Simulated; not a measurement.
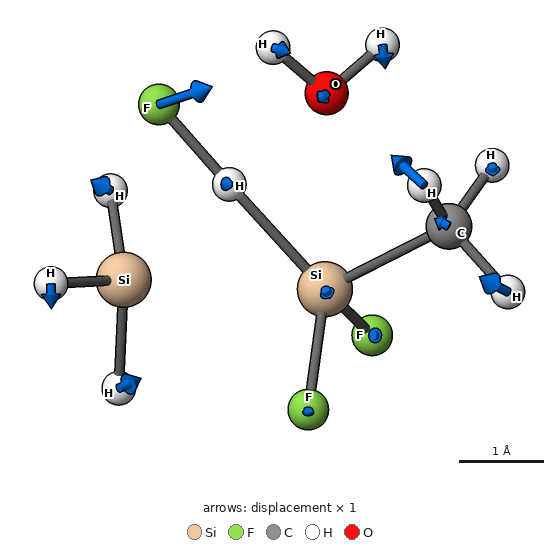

This is a constrained relaxation of CH9F3OSi2. The starting structure is drawn; blue arrows show the displacements, at their true length. The two geometries are superimposed by the best rigid fit.

The picture is a ball-and-stick view, seen at a tilt.

The reaction that was planned forms Si1–O7, H6–F9, Si2–H8 and breaks Si1–Si2, H6–O7, H8–F9 (atoms numbered from 1 in input order).

The calculation used an electronic-structure code, RKS PBE0-D4/def2-SVP. (held fixed: the distance between atoms 1 (Si) and 7 (O), the distance between atoms 6 (H) and 9 (F), the distance between atoms 2 (Si) and 8 (H), the distance between atoms 1 (Si) and 2 (Si), the distance between atoms 6 (H) and 7 (O), the distance between atoms 8 (H) and 9 (F), counting from 1; force threshold 0.04 eV/Å; at most 150 steps)

Question: What did the optimiser do to the structure, and how much energy did it gain?

Answer: The largest move after the best rigid fit is that of an F atom, 0.86 Å. Largest moves by element: F 0.86 Å, H 0.66 Å, C 0.21 Å, O 0.19 Å, Si 0.18 Å. Some distances before and after: F–Si 2.477 → 3.093 Å, H–Si 1.734 → 2.000 Å, C–Si 1.899 → 1.850 Å, H–Si 1.452 → 1.488 Å. Bond angles that change, for instance: F–Si–F 97.3° → 104.5°, H–Si–H 119.6° → 112.9°, F–Si–C 106.3° → 112.1°. Among other motions, groups turn about C–Si by about 20°. Over 17 accepted moves (18 points after the start) the energy falls by 13.0 kcal/mol. The largest force component left free by the constraints goes from 1.1 to 0.023 eV/Å. The line search rejected the trial step at point 6 of the run, counted from 0. The forces were under the threshold at step 11 (counted from 0), but the run went on from there.

The PBE0-D4/def2-SVP run behind this (16 atoms in its input) took 29 s of wall time on one NVIDIA H100 GPU, with 4 threads of AMD EPYC 7R13. The command was `dft run in.yaml --threads 4 --pin off --events-out ev --progress --plain --max-ram 46080MiB --backend cuda --devices 0, --max-vram 37GiB`. The host and GPU were shared, so the time is rough. The program was a development build.
